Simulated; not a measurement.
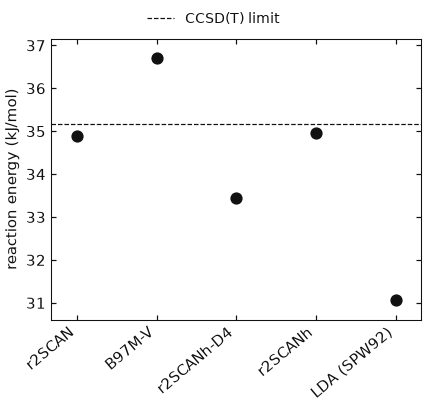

Electronic reaction energy of CH₅ClOSi (CO[SiH2]Cl) + SiH₄SO₂ (O[SiH](O)S) → Si₂H₅SO₂Cl (O[SiH](O)S[SiH2]Cl) + CH₄O (CO) (SMILES in brackets) at several levels (functionals in def2-TZVPP unless a basis is named), isolated molecules at PBE0-D4 triple-zeta geometries, minima by their frequencies, no zero-point or thermal terms. The line is frozen-core CCSD(T) at the basis limit (MP2 extrapolated from triple and quadruple zeta, plus CCSD(T) less MP2 in a smaller set). No dispersion term is added to r2SCAN and r2SCANh. The limit lies 4.1 kJ/mol from CCSD(T)/def2-TZVPP, so the line itself is uncertain by a part of that.

Question: What do zero-point energy and temperature add?

Answer: Zero-point change 6.1 kJ/mol; at 298.15 K and 1 bar the CCSD(T) limit plus thermal terms gives an enthalpy of reaction of 42.2 and a free energy of 43.7 kJ/mol (harmonic PBE0-D4 modes, ideal gas).

Question: Give the values.

Answer:
| level | kJ/mol | less CCSD(T) limit |
| --- | --- | --- |
| r2SCAN | 34.9 | −0.3 |
| B97M-V | 36.7 | 1.5 |
| r2SCANh-D4 | 33.5 | −1.7 |
| r2SCANh | 35.0 | −0.2 |
| LDA (SPW92) | 31.1 | −4.1 |
| CCSD(T) limit | 35.2 | 0.0 |

Known limits of this run: one conformer of each flexible molecule.
